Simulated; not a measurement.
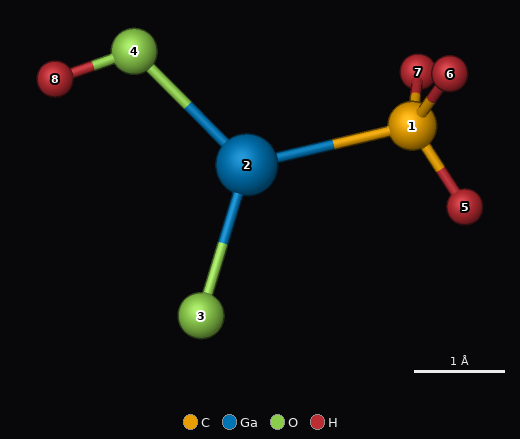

Fig. 1: The input geometry (ball-and-stick view, seen at a tilt; atoms are numbered from 1 in the order of the input). Sticks mark near contacts. Bond lengths as drawn: C–Ga 1.94 Å, C–H 1.09 Å, Ga–O 1.79 Å and H–O 0.96 Å.

## CH4GaO2: geometry relaxation

CH4GaO2, multiplicity 2, computed with r2SCAN/def2-SVP, UKS.

Figures and captions count atoms from 1; the log counts them from 0 in places.

What the program printed:
```
The last accepted step is kept in runs//last_step.txt (removed where the run ends without a failure and the disk answers)
Functional definition: r2SCAN
  name "r2SCAN"
  parameter k0 = 0.174
  parameter k1 = 0.065
  parameter a1 = 4.9479
  exchange = r2scan_x(k0 = k0, k1 = k1, a1 = a1)
  correlation = r2scan_c
1031 factors; their error is unknown
mean field evaluation 1: about -57547.6954 eV, gradient 5.6e1 eV
mean field evaluation 2: about -57506.8123 eV, gradient 1.1e2 eV
mean field evaluation 4: about -57559.8553 eV, gradient 7.9e0 eV
mean field evaluation 8: about -57560.1105 eV, gradient 1.2e-1 eV
mean field evaluation 16: about -57560.0718 eV, gradient 1.2e-3 eV
mean field evaluation 32: about -57560.0558 eV, gradient 1.6e0 eV
mean field -57560.07180388 eV, -2115.2936231746 hartree, gradient 1.5e-5 eV, S^2 0.755103; 4 other end points of the search recorded, 0 dependent functions left out
the calculation of the forces begins
reference -57560.07181713 eV, -2115.2936236616 hartree; 29, 28 occupied and 65, 66 virtual orbitals, 1031 factors
relax step   1: F+E_penalty+E_count = -57560.07180388 eV  Δ(F+E_penalty+E_count) = +0.000e0 eV  max|allowed force component| = 4.399e-1 eV/Å  Δτ_max = 0.0000 Å  (88 SCF iters, accepted)
these checks for a lower state are left out or cut short: starts, cluster_reference, orbital_swaps, neighbouring_geometries, increment
1031 factors; their error is unknown
mean field -57560.08381083 eV, -2115.2940644220 hartree, gradient 1.3e-5 eV, S^2 0.755117; 0 other end points of the search recorded, 0 dependent functions left out
the calculation of the forces begins
reference -57560.08382407 eV, -2115.2940649086 hartree; 29, 28 occupied and 65, 66 virtual orbitals, 1031 factors
relax step   2: F+E_penalty+E_count = -57560.08381083 eV  Δ(F+E_penalty+E_count) = -1.201e-2 eV  max|allowed force component| = 1.910e-1 eV/Å  Δτ_max = 0.0359 Å  (57 SCF iters, accepted)
these checks for a lower state are left out or cut short: starts, cluster_reference, orbital_swaps, neighbouring_geometries, increment
1031 factors; their error is unknown
mean field -57560.08793921 eV, -2115.2942161371 hartree, gradient 1.1e-5 eV, S^2 0.755151; 0 other end points of the search recorded, 0 dependent functions left out
the calculation of the forces begins
reference -57560.08795243 eV, -2115.2942166228 hartree; 29, 28 occupied and 65, 66 virtual orbitals, 1031 factors
relax step   3: F+E_penalty+E_count = -57560.08793921 eV  Δ(F+E_penalty+E_count) = -4.128e-3 eV  max|allowed force component| = 8.358e-2 eV/Å  Δτ_max = 0.0549 Å  (59 SCF iters, accepted)
these checks for a lower state are left out or cut short: starts, cluster_reference, orbital_swaps, neighbouring_geometries, increment
1031 factors; their error is unknown
mean field evaluation 64: about -57560.0881 eV, gradient 8.7e-2 eV
mean field -57560.08811442 eV, -2115.2942225758 hartree, gradient 1.3e-5 eV, S^2 0.755161; 0 other end points of the search recorded, 0 dependent functions left out
the calculation of the forces begins
reference -57560.08812762 eV, -2115.2942230609 hartree; 29, 28 occupied and 65, 66 virtual orbitals, 1031 factors
relax step   4: F+E_penalty+E_count = -57560.08811442 eV  Δ(F+E_penalty+E_count) = -1.752e-4 eV  max|allowed force component| = 8.705e-2 eV/Å  Δτ_max = 0.0239 Å  (58 SCF iters, accepted)
these checks for a lower state are left out or cut short: starts, cluster_reference, orbital_swaps, neighbouring_geometries, increment
1031 factors; their error is unknown
mean field -57560.08857764 eV, -2115.2942395988 hartree, gradient 2.9e-6 eV, S^2 0.755162; 0 other end points of the search recorded, 0 dependent functions left out
the calculation of the forces begins
reference -57560.08859084 eV, -2115.2942400840 hartree; 29, 28 occupied and 65, 66 virtual orbitals, 1031 factors
relax step   5: F+E_penalty+E_count = -57560.08857764 eV  Δ(F+E_penalty+E_count) = -4.632e-4 eV  max|allowed force component| = 1.952e-2 eV/Å  Δτ_max = 0.0110 Å  (60 SCF iters, accepted)
these checks for a lower state are left out or cut short: starts, cluster_reference, orbital_swaps, neighbouring_geometries, increment
1031 factors; their error is unknown
mean field -57560.08864046 eV, -2115.2942419076 hartree, gradient 1.5e-5 eV, S^2 0.755161; 0 other end points of the search recorded, 0 dependent functions left out
the calculation of the forces begins
reference -57560.08865367 eV, -2115.2942423929 hartree; 29, 28 occupied and 65, 66 virtual orbitals, 1031 factors
relax step   6: F+E_penalty+E_count = -57560.08864046 eV  Δ(F+E_penalty+E_count) = -6.283e-5 eV  max|allowed force component| = 2.354e-3 eV/Å  Δτ_max = 0.0036 Å  (51 SCF iters, accepted)
1031 factors; their error is unknown
mean field evaluation 96: about -57560.1284 eV, gradient 8.6e-2 eV
mean field evaluation 128: about -57559.8619 eV, gradient 4.6e0 eV
```

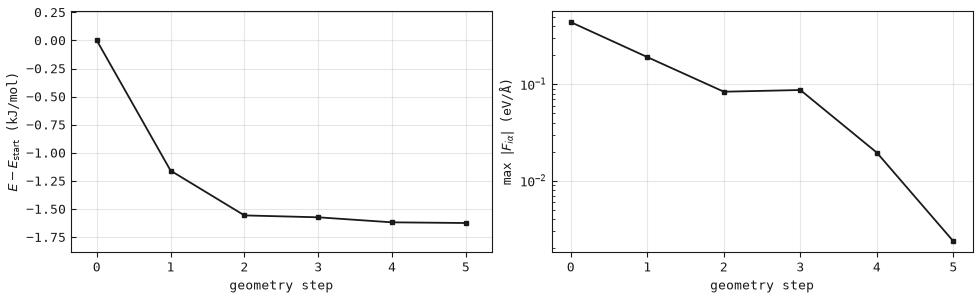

Fig. 2: Progress of the relaxation, step by step (the first geometry is step 0 here and step 1 in the log).

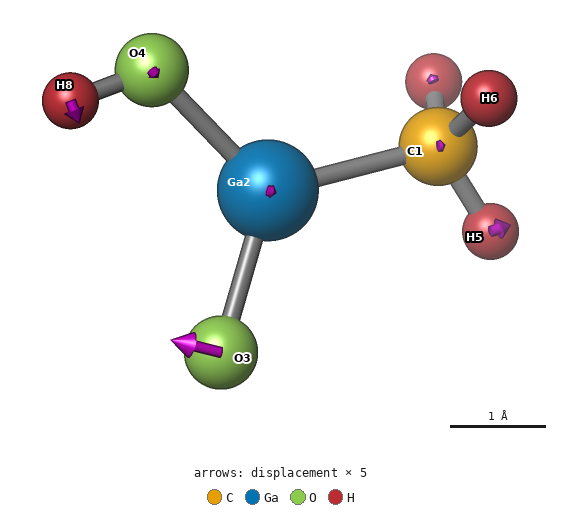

Fig. 3: The starting structure with the displacements as pink arrows, magnified 5 times (ball-and-stick view, seen at a tilt). The two geometries are laid on each other by the best rigid fit. The energy falls by 1.62 kJ/mol in 5 geometry steps. Largest force component: 0.44 eV/Å at the start, 0.0024 eV/Å at the end. The atom that moves furthest after the best rigid fit is O3 (0.12 Å). Largest moves by element: O 0.12 Å, H 0.05 Å, Ga 0.02 Å, C 0.02 Å. Among the contacts that change: Ga2–O3 1.791 → 1.805 Å, C1–H5 1.090 → 1.098 Å, O4–H8 0.959 → 0.966 Å, Ga2–O4 1.791 → 1.786 Å. Among the angles that change: O3–Ga2–O4 117.5° → 112.8°, C1–Ga2–O3 121.3° → 125.9°. (Atoms are counted from 1 in the order of the input.)

```
mean field -57560.08864046 eV, -2115.2942419076 hartree, gradient 1.5e-5 eV, S^2 0.755161; 3 other end points of the search recorded, 0 dependent functions left out
the calculation of the forces begins
reference -57560.08865367 eV, -2115.2942423929 hartree; 29, 28 occupied and 65, 66 virtual orbitals, 1031 factors
Total energy: -57560.08865367 eV, -2115.2942423929 hartree
Atom 0 at     0.140525     0.748061    -1.401234 Å, force    -0.000074    -0.000662     0.002354 eV/Å
Atom 1 at    -0.019523    -0.180848     0.294427 Å, force     0.000432     0.001895    -0.000932 eV/Å
Atom 2 at     0.221359    -1.950197     0.558855 Å, force     0.000070    -0.000536    -0.000155 eV/Å
Atom 3 at    -0.433232     0.693914     1.795879 Å, force    -0.000366    -0.000564     0.000380 eV/Å
Atom 4 at     0.259191     0.049884    -2.240728 Å, force    -0.000087    -0.000305    -0.000917 eV/Å
Atom 5 at     1.014194     1.416438    -1.363928 Å, force    -0.000597    -0.000255    -0.000311 eV/Å
Atom 6 at    -0.757275     1.363486    -1.561384 Å, force     0.000554     0.000228    -0.000481 eV/Å
Atom 7 at    -0.478040     0.127661     2.577613 Å, force     0.000068     0.000199     0.000062 eV/Å
Dipole moment:     0.004733     0.191070    -0.176663 e Å
```

Trajectory as extended XYZ (Å, eV, eV/Å), 6 frames, from step=1 to step=6:
```
8
Properties=species:S:1:pos:R:3:forces:R:3 step=1 energy=-57560.07180
C     0.1395    0.7406   -1.3856   -0.0172  -0.1100   0.2014
Ga   -0.0223   -0.1804    0.3149   -0.0748   0.4176   0.0620
O     0.2379   -1.9475    0.4432    0.0268  -0.2962   0.1148
O    -0.4357    0.7068    1.8148    0.0602   0.1095  -0.4399
H     0.2598    0.0245   -2.1979    0.0341  -0.1950  -0.2521
H     1.0053    1.4049   -1.3681    0.2706   0.1677   0.0415
H    -0.7466    1.3499   -1.5688   -0.2872   0.1514  -0.0236
H    -0.4907    0.1696    2.6070   -0.0125  -0.2452   0.2959
8
Properties=species:S:1:pos:R:3:forces:R:3 step=2 energy=-57560.08381
C     0.1399    0.7425   -1.3921   -0.0066  -0.0322   0.0640
Ga   -0.0222   -0.1790    0.3096   -0.0255   0.1910  -0.0292
O     0.2326   -1.9508    0.4785    0.0096  -0.1475   0.0801
O    -0.4344    0.7035    1.8075    0.0159   0.0135  -0.1036
H     0.2613    0.0309   -2.2174    0.0074  -0.0368  -0.0605
H     1.0120    1.4095   -1.3626    0.0632   0.0443   0.0063
H    -0.7553    1.3538   -1.5650   -0.0671   0.0403  -0.0086
H    -0.4866    0.1580    2.6010    0.0031  -0.0725   0.0516
8
Properties=species:S:1:pos:R:3:forces:R:3 step=3 energy=-57560.08794
C     0.1401    0.7465   -1.3987   -0.0016   0.0050  -0.0020
Ga   -0.0220   -0.1802    0.3007    0.0256  -0.0525  -0.0794
O     0.2247   -1.9557    0.5326   -0.0110   0.0464   0.0152
O    -0.4328    0.6967    1.7981   -0.0155  -0.0002   0.0836
H     0.2618    0.0439   -2.2355   -0.0040   0.0238   0.0263
H     1.0141    1.4162   -1.3616   -0.0284  -0.0191  -0.0028
H    -0.7589    1.3606   -1.5639    0.0297  -0.0175   0.0043
H    -0.4799    0.1404    2.5877    0.0052   0.0140  -0.0451
8
Properties=species:S:1:pos:R:3:forces:R:3 step=4 energy=-57560.08811
C     0.1405    0.7460   -1.3963    0.0291   0.0399  -0.0870
Ga   -0.0124   -0.1837    0.2955   -0.0426  -0.0109   0.0270
O     0.2184   -1.9554    0.5557    0.0079   0.0171   0.0074
O    -0.4366    0.6990    1.7901    0.0202  -0.0368  -0.0001
H     0.2594    0.0520   -2.2399   -0.0014   0.0045   0.0161
H     1.0125    1.4178   -1.3616   -0.0138  -0.0120   0.0025
H    -0.7586    1.3609   -1.5555    0.0087  -0.0142   0.0166
H    -0.4760    0.1318    2.5715   -0.0081   0.0123   0.0177
8
Properties=species:S:1:pos:R:3:forces:R:3 step=5 energy=-57560.08858
C     0.1407    0.7473   -1.4010   -0.0045   0.0106  -0.0150
Ga   -0.0230   -0.1814    0.2934    0.0188  -0.0022   0.0195
O     0.2216   -1.9501    0.5598   -0.0056   0.0017  -0.0009
O    -0.4327    0.6949    1.7957   -0.0022  -0.0112  -0.0074
H     0.2606    0.0510   -2.2421   -0.0045   0.0008   0.0069
H     1.0139    1.4164   -1.3625   -0.0058  -0.0043   0.0051
H    -0.7575    1.3626   -1.5605    0.0046   0.0006  -0.0076
H    -0.4765    0.1276    2.5768   -0.0008   0.0040  -0.0007
8
Properties=species:S:1:pos:R:3:forces:R:3 step=6 energy=-57560.08864
C     0.1405    0.7481   -1.4012   -0.0001  -0.0007   0.0024
Ga   -0.0195   -0.1808    0.2944    0.0004   0.0019  -0.0009
O     0.2214   -1.9502    0.5589    0.0001  -0.0005  -0.0002
O    -0.4332    0.6939    1.7959   -0.0004  -0.0006   0.0004
H     0.2592    0.0499   -2.2407   -0.0001  -0.0003  -0.0009
H     1.0142    1.4164   -1.3639   -0.0006  -0.0003  -0.0003
H    -0.7573    1.3635   -1.5614    0.0006   0.0002  -0.0005
H    -0.4780    0.1277    2.5776    0.0001   0.0002   0.0001
```

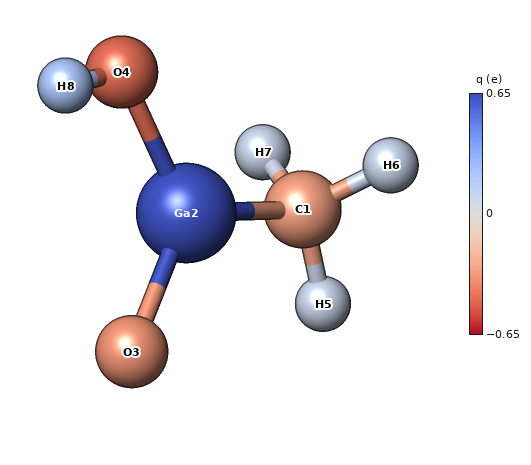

Fig. 4: Mulliken charges, as the colour of each atom (ball-and-stick view, seen at a tilt; atoms are numbered from 1 in the order of the input). By element: C −0.29, Ga +0.62, O −0.44 to −0.33 and H +0.08 to +0.20 e.

This output came from the following input.

Input:
```yaml
crystal:
  periodic: [false, false, false]
  atoms:
    - {symbol: C, position_ang: [0.139500, 0.740600, -1.385600]}
    - {symbol: Ga, position_ang: [-0.022300, -0.180400, 0.314900]}
    - {symbol: O, position_ang: [0.237900, -1.947500, 0.443200]}
    - {symbol: O, position_ang: [-0.435700, 0.706800, 1.814800]}
    - {symbol: H, position_ang: [0.259800, 0.024500, -2.197900]}
    - {symbol: H, position_ang: [1.005300, 1.404900, -1.368100]}
    - {symbol: H, position_ang: [-0.746600, 1.349900, -1.568800]}
    - {symbol: H, position_ang: [-0.490700, 0.169600, 2.607000]}
basis:
  gaussian:
    orbitals: def2-SVP
magnetization:
  spin_polarized: true
  initial_magnetization: 1
hamiltonian:
  xc: {name: r2SCAN}
relax: {}
```

Launched with:
```bash
dft run job.yaml --threads 1 --pin off --max-ram 3480MiB --events-out events.jsonl --progress --plain --runs-dir runs
```

Key numbers:

```csv
quantity,value
outcome,converged
total energy,−2115.294242 hartree
basis functions,94
largest force,0.002 eV/Å
⟨S²⟩,0.755
SCF solution under orbital rotations,stable
dipole moment,1.25 D
hardware,"1 thread of Arm Neoverse V2, 128 GiB of memory available, shared host"
wall time,3.2 min
peak memory,0.26 GiB
```
